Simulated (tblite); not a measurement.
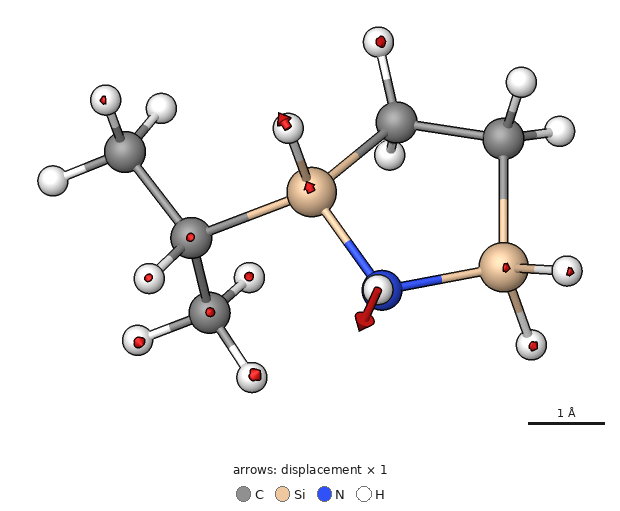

A relaxation of C₅H₁₅NSi₂. The starting structure is drawn; red arrows show the displacements, at their true length. The two geometries are superimposed by the best rigid fit.

The picture is a ball-and-stick view, seen at a tilt.

These are results of tblite 0.8.0, GFN2-xTB geometry optimisation, gas phase, not measurements. 

Atoms of which element are displaced furthest, and by how much?

Hydrogen: up to 0.79 Å, against 0.21 Å for nitrogen.

What did the optimiser do to the structure, and how much energy did it gain?

The largest move after the best rigid fit is that of an H atom, 0.79 Å. Largest moves by element: H 0.79 Å, N 0.21 Å, Si 0.17 Å, C 0.10 Å. Among the contacts that change: H–N 1.024 → 1.004 Å, C–H 1.109 → 1.091 Å, H–Si 1.493 → 1.476 Å, C–Si 1.884 → 1.899 Å. Bond angles that change, for instance: Si–N–H 109.3° → 121.3°, Si–N–Si 105.8° → 117.6°, C–Si–N 106.0° → 96.8°. After 72 geometry steps the energy has fallen by 9.82 kcal/mol. The run took 1.2 s on 1 thread of Arm Neoverse N1, on a shared host.
